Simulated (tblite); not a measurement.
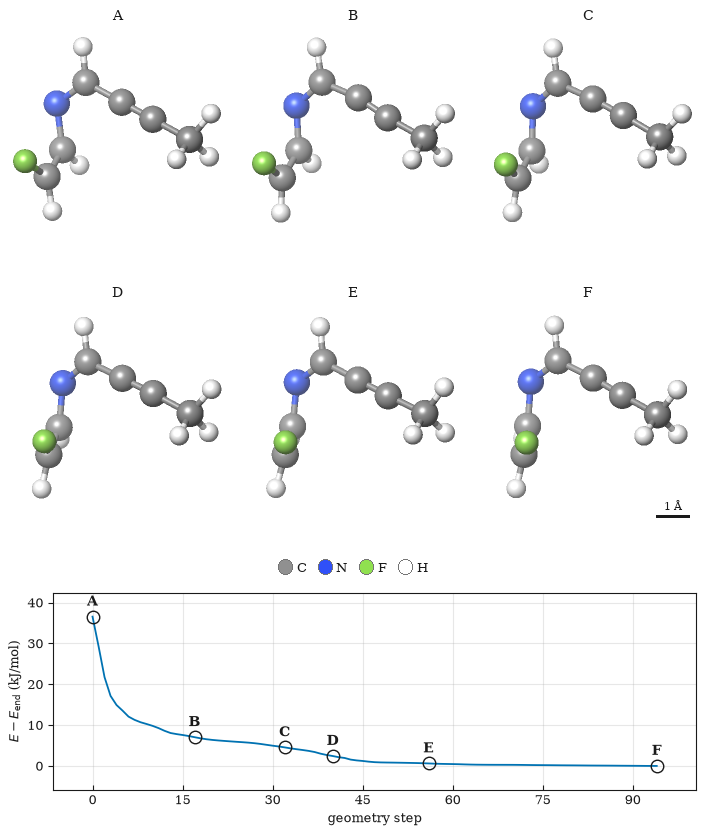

Frames of a relaxation of C6H6FN, marked on the history of the run. A ball-and-stick model, seen at a tilt.

Computed with tblite, GFN2-xTB geometry optimisation, gas phase. 

**What happens along the run?**

The F atom moves most after the best rigid fit: 0.99 Å. By element the largest moves are F 0.99 Å, H 0.87 Å, C 0.22 Å, N 0.16 Å. Among the contacts that change: C–N 1.430 → 1.366 Å, C–H 1.126 → 1.090 Å, C–C 1.468 → 1.441 Å, C–F 1.372 → 1.350 Å. Among the angles between lasting bonds that change: C–N–C 116.3° → 126.2°, N–C–H 122.2° → 114.0°, F–C–H 120.2° → 112.1°. Groups turn about C–N by about 40°. After 94 geometry steps the energy has fallen by 36.6 kJ/mol. From step 0 to 17: an H atom moves most (0.21 Å), energy −29.5 kJ/mol. From step 17 to 32: an H atom moves most (0.27 Å), energy −2.49 kJ/mol. From step 32 to 40: an H atom moves most (0.31 Å), energy −2.12 kJ/mol. From step 40 to 56: the F atom moves most (0.19 Å), energy −1.82 kJ/mol. From step 56 to 94: the F atom moves most (0.19 Å), energy −0.61 kJ/mol.

| step | E − E(0), kJ/mol |
| --- | --- |
| 0 | 0.00 |
| 1 | -7.21 |
| 2 | -14.81 |
| 3 | -19.41 |
| 4 | -21.65 |
| 5 | -23.01 |
| 6 | -24.48 |
| 7 | -25.28 |
| 8 | -25.86 |
| 9 | -26.29 |
| 10 | -26.74 |
| 14 | -28.76 |
| 19 | -30.03 |
| 23 | -30.55 |
| 28 | -31.18 |
| 32 | -32.01 |
| 37 | -33.15 |
| 41 | -34.42 |
| 45 | -35.34 |
| 50 | -35.74 |
| 54 | -35.85 |
| 59 | -36.08 |
| 63 | -36.22 |
| 67 | -36.28 |
| 72 | -36.32 |
| 76 | -36.37 |
| 81 | -36.43 |
| 85 | -36.47 |
| 90 | -36.52 |
| 94 | -36.56 |
